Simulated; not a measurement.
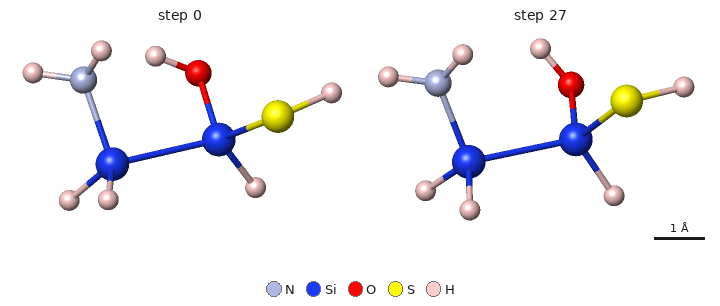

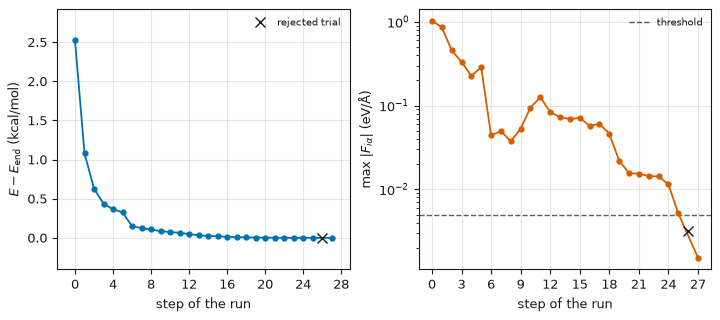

First and last geometry of a relaxation of Si2NH7SO, with the history of the run. A ball-and-stick model, seen face on.

The start comes from PBE-D4/def2-SVP.

These are results of an electronic-structure code, RKS PBE0-D4/def2-TZVP, not measurements.

The input:
```yaml
crystal:
  periodic: [false, false, false]
  atoms:
    - {symbol: N, position_ang: [-1.591098, -0.605191, 0.549413]}
    - {symbol: Si, position_ang: [0.052823, -0.599360, 1.242662]}
    - {symbol: Si, position_ang: [1.111667, 0.219587, -0.692488]}
    - {symbol: O, position_ang: [0.085314, -0.454257, -1.844485]}
    - {symbol: S, position_ang: [0.973973, 2.379809, -0.501206]}
    - {symbol: H, position_ang: [-2.039865, 0.316551, 0.486587]}
    - {symbol: H, position_ang: [-2.263134, -1.268406, 0.950231]}
    - {symbol: H, position_ang: [0.220657, 0.180910, 2.525169]}
    - {symbol: H, position_ang: [0.380908, -2.042358, 1.515672]}
    - {symbol: H, position_ang: [2.512273, -0.175414, -1.052359]}
    - {symbol: H, position_ang: [-0.764599, -0.657609, -1.375275]}
    - {symbol: H, position_ang: [1.397983, 2.650738, -1.770022]}
basis:
  gaussian: {orbitals: def2-TZVP}
hamiltonian: {xc: pbe0, dispersion: d4}
relax: {f_tol: 0.005, max_steps: 150}
```

Run as
```bash
dft run in.yaml --threads 4 --pin off --events-out ev --progress --plain --max-ram 10444MiB
```

Question: Did the run converge, and what did it change?

Answer: It converged. The largest move after the best rigid fit is that of H11, 0.73 Å. Largest moves by element: H 0.73 Å, O 0.46 Å, S 0.39 Å, N 0.33 Å, Si 0.10 Å. Near-neighbour distances that change, for instance: N1–Si2 1.784 → 1.732 Å, Si3–O4 1.684 → 1.650 Å, O4–H11 0.992 → 0.961 Å, Si3–S5 2.173 → 2.148 Å. Among the angles between lasting bonds that change: Si2–Si3–O4 98.6° → 109.5°, Si3–O4–H11 106.3° → 115.1°, N1–Si2–Si3 95.5° → 102.9°. Among other motions, groups turn about Si2–Si3 by about 20°. The energy falls by 2.52 kcal/mol in 26 accepted moves (27 points after the start). Largest force component: 1 eV/Å at the start, 0.0015 eV/Å at the end. The line search rejected the trial step at point 26 of the run, counted from 0.

Cost: the PBE0-D4/def2-TZVP relaxation behind this (12 atoms in its input) took 1.8 min (wall time) on 4 threads of Arm Neoverse V2. The host was shared with other jobs. The program was a development build.
